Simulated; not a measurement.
**CH8MgOSi: density, localisation and related maps**

The calculation's input:

```
crystal:
  periodic: [false, false, false]
  atoms:
    - {symbol: Mg, position_ang: [0.790939, -1.370874, -0.458699]}
    - {symbol: H, position_ang: [1.205863, -1.931824, -2.053434]}
    - {symbol: C, position_ang: [0.647818, -1.356763, 1.633005]}
    - {symbol: H, position_ang: [-0.023877, 0.294051, -2.163946]}
    - {symbol: O, position_ang: [-0.135204, 0.383821, -1.210681]}
    - {symbol: Si, position_ang: [-0.925478, 1.736485, -0.602175]}
    - {symbol: H, position_ang: [1.151375, -0.487474, 2.074125]}
    - {symbol: H, position_ang: [-0.394066, -1.315505, 1.974350]}
    - {symbol: H, position_ang: [1.092903, -2.243254, 2.097854]}
    - {symbol: H, position_ang: [-0.913424, 1.554039, 0.861642]}
    - {symbol: H, position_ang: [-2.306159, 1.779919, -1.140521]}
    - {symbol: H, position_ang: [-0.190689, 2.957378, -1.011422]}
basis:
  gaussian: {orbitals: def2-TZVPP}
hamiltonian: {xc: pbe0, dispersion: d4}
output: {orbitals: {seedname: orbitals}}
```

Launched as:

```sh
dft run in.yaml --threads 4 --pin off --events-out ev --progress --plain --max-ram 9574MiB
```

The reactant side of a reaction path; geometry: PBE0-D4/def2-TZVP.

Computed with an electronic-structure code, RKS PBE0-D4/def2-TZVPP.

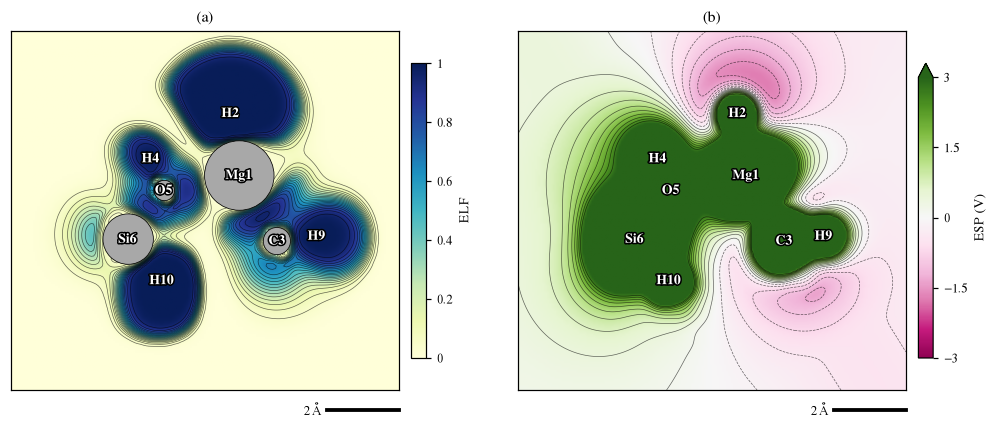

Figure 1. (a) electron localisation function; (b) molecular electrostatic potential on the plane of atoms Mg1, O5 and H4. Grey discs cover the atomic cores in the ELF map.

Q: Interpret the plot.

A:
- The plane passes through Mg, H, C, O and Si nuclei.
- Si–O (1.68 Å): the ELF peaks at about 0.90 between the atoms, as expected for a polar covalent bond.
- C–Mg (2.10 Å): the ELF peaks at about 0.95 in the valence shell of C, 0.7 Å from its nucleus, and is about 0.70 at the midpoint.
- Mg–O (2.12 Å): the ELF peaks at about 0.90 in the valence shell of O, 0.6 Å from its nucleus, and is about 0.25 at the midpoint: a closed-shell, largely ionic contact.
- O–H (0.96 Å): the ELF climbs to about 1 towards the hydrogen, as it does in any bond to H; a covalent bond by its length.
- C–H (1.10 Å): the ELF climbs to about 1 towards the hydrogen: a covalent bond by its length.
- In this plane, outside the dense part of the molecule, the potential is most negative (−1.7 V) near H2.

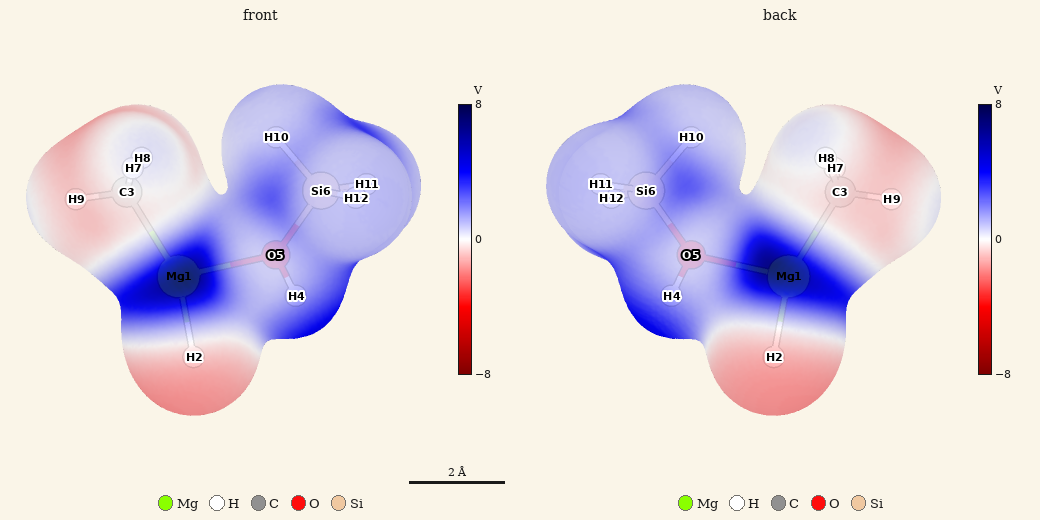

Figure 2. The molecular electrostatic potential painted on the density surface at 0.004 e/bohr³, seen from the front and from behind; red is negative and blue positive.

Q: Where is the surface potential most negative and most positive?

A: The most negative region (about −1.7 V) lies over H2, the most positive (about +6.4 V) over Mg1.

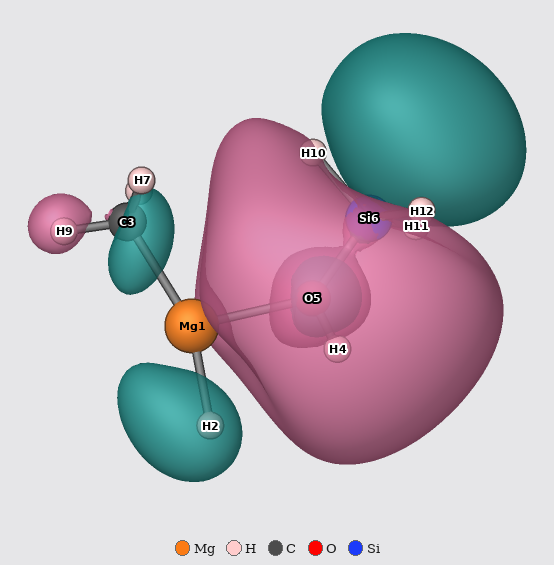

Figure 3. The LUMO at ±0.04 Å⁻³ᐟ² (teal and pink are the two phases), seen across its widest extent.

Q: Describe this orbital and give its energy.

A: It lies mainly on Si6 (about 45 %), H4 (about 10 %), O5 (about 10 %) and Mg1 (about 10 %). Its energy is −0.84 eV.

Timing: the PBE0-D4/def2-TZVPP run behind this (12 atoms in its input) took 2.8 s on 4 threads of Arm Neoverse V1. The host was shared, so the time is rough. The program was a development build.
